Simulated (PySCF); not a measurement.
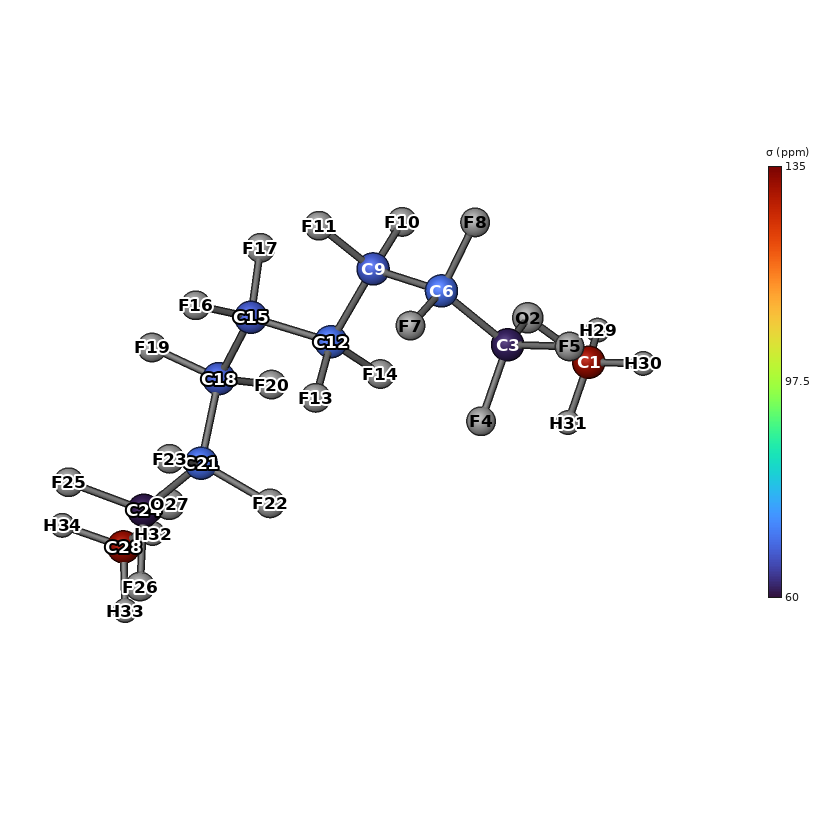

Atoms are coloured by their isotropic NMR shieldings (C only, the others grey). The computed structure is the end point of a GFN2-xTB optimisation. No frequency run is at hand to confirm it as a minimum. Level of theory: GIAO KT3/pcSseg-1 NMR shielding, non-relativistic, gas phase (PySCF 2.14.0).

Q: Which C atom is the most shielded (lowest chemical shift)?

A: C1, C28 (132.0 ppm).

Q: Which C atom is the least shielded (highest chemical shift)?

A: C24 (61.1 ppm).

Q: How wide is the range of C shifts?

A: 70.9 ppm.

Give the isotropic NMR shieldings of the C atoms atom by atom.

```
atom  σ (ppm)
  C1    132.0
  C3     61.5
  C6     69.8
  C9     68.1
 C12     69.8
 C15     67.6
 C18     68.4
 C21     70.0
 C24     61.1
 C28    132.0
```

Run time: the KT3/pcSseg-1 NMR shielding run behind this (34 atoms in its input) took 47 s of wall time on 2 threads of Arm Neoverse N1, with a peak memory of 1.1 GiB. The host was shared, so the time is rough.
